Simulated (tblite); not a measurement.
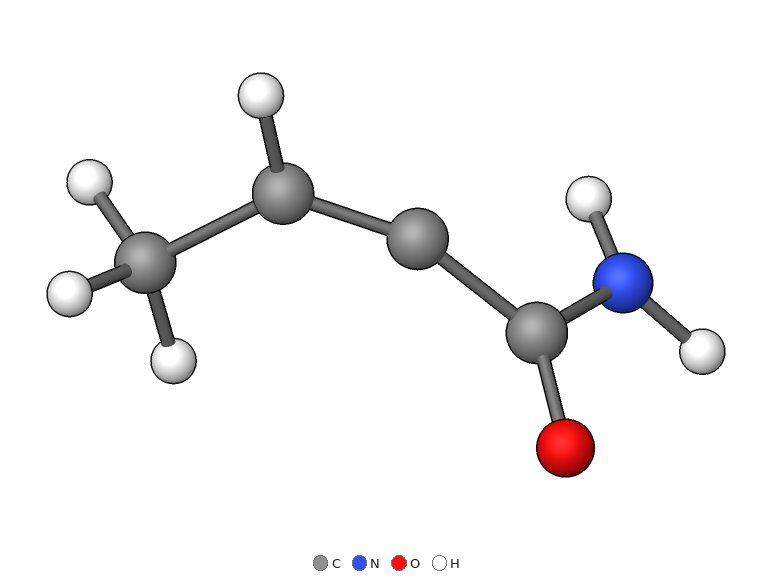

(Drawn from a calculation with tblite.)

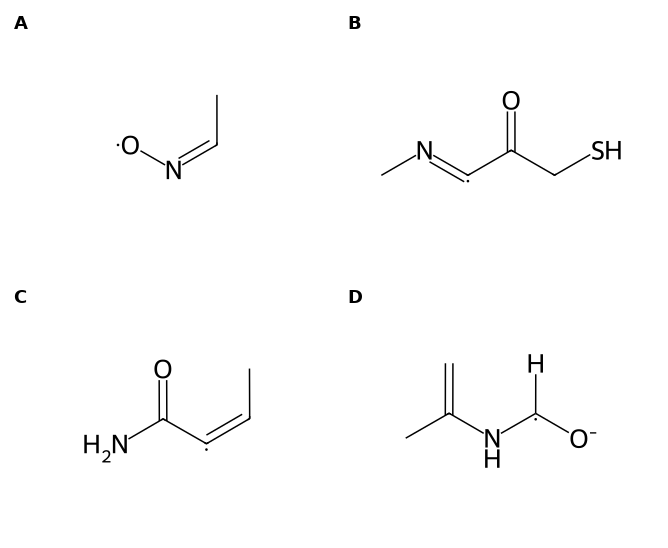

Which structural formula matches the 3D model?

C, `C/C=[C]\C(N)=O`.

Run times: 4 timed runs behind this (inputs of 8 to 13 atoms) took 0.06 to 0.37 s of wall time each, on one thread of various AMD EPYC and Intel Xeon processors. The hosts were shared with other jobs, which can slow a run.
